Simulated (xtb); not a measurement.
## Molecular dynamics of CH4BBrO (part 2 of 2)

The same run, continued: CH4BBrO; GFN2-xTB (xtb 6.7.1). 

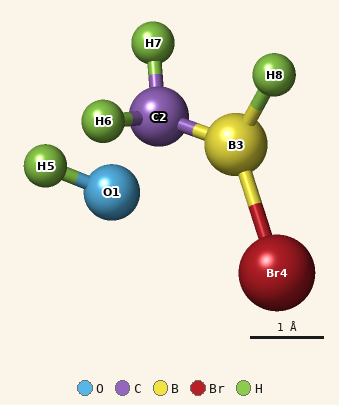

*The geometry at step 12 of the log (ball-and-stick view, seen at a tilt; atoms are numbered from 1 in the order of the input).*

Trajectory as extended XYZ (Å, eV, eV/Å), 23 of the 25 frames kept, from step=0 to step=24:
```
8
Properties=species:S:1:pos:R:3 step=0 time_fs=0.0 energy=-368.01039
O    -0.0621    1.4363   -0.2656
C     0.4715    0.4836    0.1909
B    -0.1648   -1.0170    0.0612
Br   -1.8564   -1.2646   -0.7741
H    -0.8322    1.3220   -0.9261
H     0.7711    0.6244    1.2227
H     1.4654    0.3265   -0.2731
H     0.3318   -1.9596    0.6179
8
Properties=species:S:1:pos:R:3 step=1 time_fs=4.0 energy=-368.25320
O    -0.1040    1.4694   -0.2789
C     0.4923    0.4242    0.2256
B    -0.1923   -0.9831    0.0873
Br   -1.8628   -1.2712   -0.7717
H    -0.5526    1.4694   -1.1029
H     0.9668    0.4563    1.2044
H     1.7039    0.4580   -0.1335
H     0.5395   -1.7810    0.3997
8
Properties=species:S:1:pos:R:3 step=2 time_fs=8.0 energy=-368.02942
O    -0.1559    1.5508   -0.2969
C     0.5640    0.3150    0.2521
B    -0.2129   -0.9446    0.1023
Br   -1.8662   -1.2759   -0.7716
H    -0.2687    1.4760   -1.3223
H     0.9704    0.4174    1.3654
H     1.6989    0.4571   -0.1002
H     0.7266   -1.7787    0.2234
8
Properties=species:S:1:pos:R:3 step=3 time_fs=12.0 energy=-367.65319
O    -0.1988    1.6230   -0.3176
C     0.6489    0.2550    0.2807
B    -0.2153   -0.9407    0.1029
Br   -1.8680   -1.2801   -0.7702
H     0.0521    1.4528   -1.2344
H     0.7344    0.4511    1.3621
H     1.5116    0.3482   -0.1594
H     0.6645   -1.8225    0.0686
8
Properties=species:S:1:pos:R:3 step=4 time_fs=16.0 energy=-367.12141
O    -0.2203    1.6661   -0.3292
C     0.6789    0.2573    0.3171
B    -0.2099   -0.9776    0.0798
Br   -1.8684   -1.2835   -0.7675
H     0.3280    1.5115   -1.1126
H     0.5043    0.5387    1.3297
H     1.6756    0.2483   -0.3771
H     0.4105   -1.9160   -0.0257
8
Properties=species:S:1:pos:R:3 step=5 time_fs=20.0 energy=-367.46961
O    -0.2121    1.6740   -0.3319
C     0.6764    0.3015    0.3211
B    -0.2073   -1.0272    0.0344
Br   -1.8686   -1.2856   -0.7638
H     0.4662    1.7193   -1.0407
H     0.4763    0.6708    1.3596
H     1.6244    0.1943   -0.2844
H     0.2386   -2.1552   -0.0269
8
Properties=species:S:1:pos:R:3 step=7 time_fs=28.0 energy=-368.00300
O    -0.1119    1.5944   -0.3232
C     0.5075    0.4497    0.2862
B    -0.1812   -1.1523   -0.0730
Br   -1.8718   -1.2850   -0.7565
H     0.3899    2.3430   -0.8102
H     0.8131    0.7330    1.3441
H     1.7563    0.3137    0.0652
H     0.2494   -2.1658    0.2655
8
Properties=species:S:1:pos:R:3 step=8 time_fs=32.0 energy=-367.74166
O    -0.0514    1.5424   -0.3221
C     0.4336    0.5169    0.2582
B    -0.1574   -1.1796   -0.1102
Br   -1.8746   -1.2834   -0.7537
H     0.3125    2.3749   -0.5061
H     0.7557    0.6446    1.3610
H     1.6082    0.4305    0.0325
H     0.4131   -2.0275    0.4729
8
Properties=species:S:1:pos:R:3 step=9 time_fs=36.0 energy=-367.64521
O    -0.0341    1.5161   -0.3451
C     0.4233    0.5190    0.2570
B    -0.1272   -1.1603   -0.1245
Br   -1.8771   -1.2823   -0.7513
H     0.4109    2.4280   -0.1323
H     0.4546    0.5127    1.3545
H     1.3799    0.4668   -0.1210
H     0.5625   -1.8880    0.6043
8
Properties=species:S:1:pos:R:3 step=10 time_fs=40.0 energy=-368.06235
O    -0.0537    1.5548   -0.3920
C     0.4393    0.4346    0.2763
B    -0.0936   -1.1030   -0.1110
Br   -1.8783   -1.2821   -0.7490
H     0.4247    2.2540    0.1841
H     0.1353    0.4029    1.3724
H     1.5268    0.3492   -0.2198
H     0.5795   -1.7301    0.5545
8
Properties=species:S:1:pos:R:3 step=11 time_fs=44.0 energy=-367.96638
O    -0.0729    1.6127   -0.4274
C     0.4632    0.3149    0.2713
B    -0.0788   -1.0136   -0.0909
Br   -1.8775   -1.2825   -0.7463
H     0.2739    2.0335    0.3150
H     0.0221    0.3613    1.2911
H     1.5750    0.2393    0.0117
H     0.5921   -1.7779    0.4691
8
Properties=species:S:1:pos:R:3 step=12 time_fs=48.0 energy=-367.41436
O    -0.0814    1.6433   -0.4478
C     0.4864    0.2340    0.2378
B    -0.0985   -0.9558   -0.0811
Br   -1.8743   -1.2831   -0.7430
H     0.1081    2.1164    0.4349
H     0.0833    0.3692    1.2264
H     1.5244    0.2497    0.4438
H     0.5631   -1.9703    0.3434
8
Properties=species:S:1:pos:R:3 step=13 time_fs=52.0 energy=-367.75299
O    -0.0687    1.6488   -0.4353
C     0.5192    0.2552    0.2061
B    -0.1577   -1.0029   -0.0926
Br   -1.8693   -1.2834   -0.7393
H    -0.1453    2.2519    0.2769
H     0.0983    0.3797    1.2804
H     1.5791    0.3510    0.7722
H     0.3898   -2.0332    0.1277
8
Properties=species:S:1:pos:R:3 step=14 time_fs=56.0 energy=-367.82374
O    -0.0385    1.6222   -0.4129
C     0.5549    0.3513    0.2116
B    -0.2248   -1.0906   -0.1190
Br   -1.8650   -1.2829   -0.7359
H    -0.3926    2.4086    0.1297
H     0.0195    0.3465    1.2461
H     1.5029    0.4621    0.7290
H     0.2606   -2.0911   -0.0551
8
Properties=species:S:1:pos:R:3 step=15 time_fs=60.0 energy=-367.74266
O    -0.0008    1.5852   -0.3898
C     0.5404    0.4641    0.2438
B    -0.2542   -1.1515   -0.1480
Br   -1.8656   -1.2814   -0.7342
H    -0.4990    2.3014   -0.0181
H    -0.0888    0.2983    1.1495
H     1.5790    0.5812    0.4703
H     0.3325   -2.2717   -0.1332
8
Properties=species:S:1:pos:R:3 step=16 time_fs=64.0 energy=-367.41082
O     0.0424    1.5489   -0.3912
C     0.4837    0.5471    0.2855
B    -0.2085   -1.1999   -0.1735
Br   -1.8731   -1.2795   -0.7346
H    -0.6196    2.1407    0.0109
H    -0.0892    0.3171    1.1904
H     1.7137    0.6557    0.2293
H     0.4137   -2.2517   -0.1322
8
Properties=species:S:1:pos:R:3 step=17 time_fs=68.0 energy=-367.89068
O     0.0678    1.5454   -0.4208
C     0.4488    0.5582    0.3388
B    -0.1126   -1.2250   -0.1970
Br   -1.8850   -1.2774   -0.7363
H    -0.7206    1.9536    0.0721
H     0.0787    0.4641    1.3900
H     1.4959    0.5961    0.1384
H     0.4946   -2.1223   -0.0817
8
Properties=species:S:1:pos:R:3 step=19 time_fs=76.0 energy=-367.53073
O     0.0494    1.5993   -0.4847
C     0.4060    0.3990    0.4576
B     0.0514   -1.1375   -0.2108
Br   -1.9060   -1.2743   -0.7396
H    -0.9456    1.7013   -0.2171
H     0.5564    0.8931    1.4536
H     1.6314    0.2293    0.2892
H     0.8155   -2.0830    0.0011
8
Properties=species:S:1:pos:R:3 step=20 time_fs=80.0 energy=-367.37122
O     0.0241    1.5970   -0.4882
C     0.4355    0.3090    0.4787
B     0.0990   -1.0550   -0.1823
Br   -1.9108   -1.2731   -0.7406
H    -0.9045    1.6780   -0.5068
H     0.5886    0.9297    1.3179
H     1.5103    0.1590    0.3584
H     0.7867   -1.8893   -0.0647
8
Properties=species:S:1:pos:R:3 step=21 time_fs=84.0 energy=-367.37457
O     0.0132    1.5688   -0.4760
C     0.4716    0.2549    0.4648
B     0.0905   -0.9544   -0.1449
Br   -1.9115   -1.2719   -0.7411
H    -0.9418    1.6167   -0.7929
H     0.4348    0.8890    1.3757
H     1.5294    0.1886    0.2908
H     0.8468   -1.9006   -0.1590
8
Properties=species:S:1:pos:R:3 step=22 time_fs=88.0 energy=-367.88685
O     0.0061    1.5217   -0.4559
C     0.5111    0.2895    0.4479
B     0.0325   -0.9161   -0.1282
Br   -1.9082   -1.2702   -0.7410
H    -0.8343    1.4483   -0.9544
H     0.2096    0.6870    1.4492
H     1.6929    0.3254    0.1848
H     0.8044   -1.8829   -0.2791
8
Properties=species:S:1:pos:R:3 step=23 time_fs=92.0 energy=-368.61474
O     0.0070    1.4644   -0.4241
C     0.5667    0.4001    0.4212
B    -0.0586   -0.9498   -0.1400
Br   -1.9013   -1.2676   -0.7397
H    -0.6633    1.1614   -1.0403
H     0.0889    0.4083    1.4357
H     1.5757    0.5253    0.2406
H     0.6228   -1.7721   -0.3976
8
Properties=species:S:1:pos:R:3 step=24 time_fs=96.0 energy=-367.83793
O     0.0102    1.4110   -0.3872
C     0.5785    0.5062    0.3787
B    -0.1638   -0.9858   -0.1602
Br   -1.8922   -1.2639   -0.7373
H    -0.5152    0.8772   -1.0914
H     0.1208    0.2551    1.3909
H     1.6701    0.7254    0.4286
H     0.5668   -1.8623   -0.5423
```

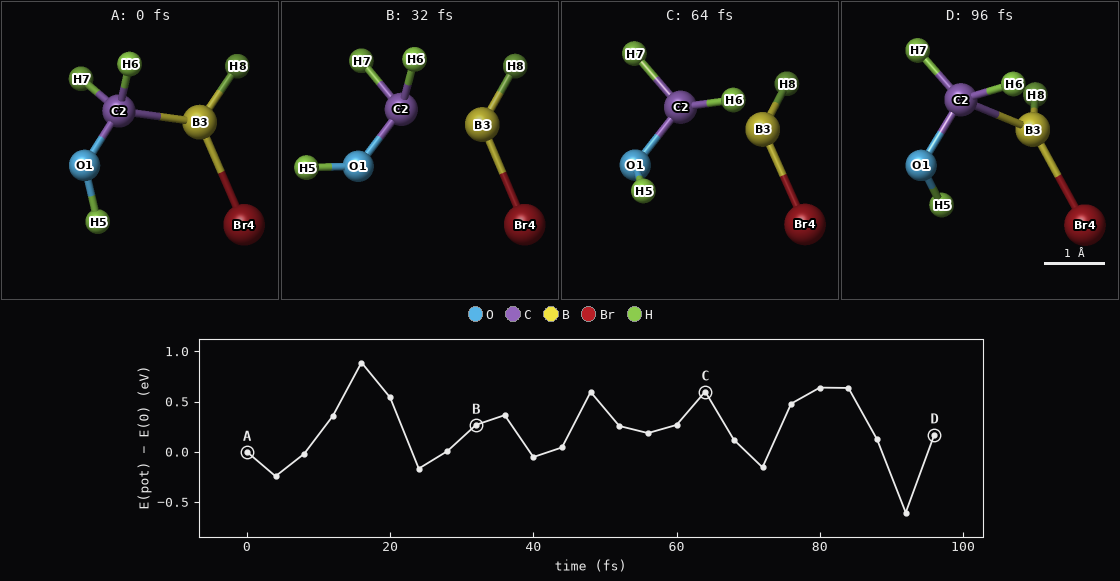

*Frames of the molecular dynamics (ball-and-stick, seen at a tilt) above the curves, on which the letters mark them.*

The trajectory kept here has 25 frames over 96 fs. The potential energy ends 0.172 eV above its first value. After an unweighted best fit of the last frame on the first, the root-mean-square displacement is 0.53 Å.

The run was set up as follows.

Input (in.coord):
```
$coord angs
    -0.0620670     1.4362530    -0.2656500  O
     0.4714920     0.4835960     0.1909360  C
    -0.1647940    -1.0170430     0.0612350  B
    -1.8564310    -1.2645720    -0.7741410  Br
    -0.8321930     1.3219670    -0.9261420  H
     0.7710890     0.6244420     1.2226700  H
     1.4654200     0.3264980    -0.2730520  H
     0.3318300    -1.9595980     0.6178970  H
$end
```

File xtb.inp:
```
$md
   temp=400
   time=0.1
   step=1
   dump=4
   hmass=1
   shake=0
   nvt=false
$scc
   broydamp=0.05
$end
```

Launched with:
```bash
xtb in.coord --gfn 2 --md -I xtb.inp > xtb.out
```

Results in brief:

```json
{"quantity": "outcome", "value": "finished"}
{"quantity": "trajectory", "value": "25 frames kept, 96 fs"}
{"quantity": "electrons treated", "value": "24"}
{"quantity": "potential energy (first step)", "value": "−13.524132 hartree"}
{"quantity": "dispersion energy (first step)", "value": "−0.003905 hartree"}
{"quantity": "basis functions (first step)", "value": "26"}
{"quantity": "hardware", "value": "1 thread of Arm Neoverse V1, 24 GiB of memory available, shared host"}
{"quantity": "peak memory", "value": "0.072 GiB"}
```

Settings noted for this run: method = gfn2-xtb; task = md; x = {"md_temperature": 400, "md_time": 0.1, "time_step": 1, "md_dump": 4, "hydrogen_mass": 1, "shake": 0, "nvt": "false", "broyden_damping": 0.05}; geo = {"prev": 1, "rattle": 0.05}; partner = rattled. So short a trajectory is not equilibrated.

Timing: the xtb run behind this (8 atoms in its input) took 0.31 s (wall time) on one thread of Arm Neoverse V1. The machine was shared with other jobs, which can slow a run.
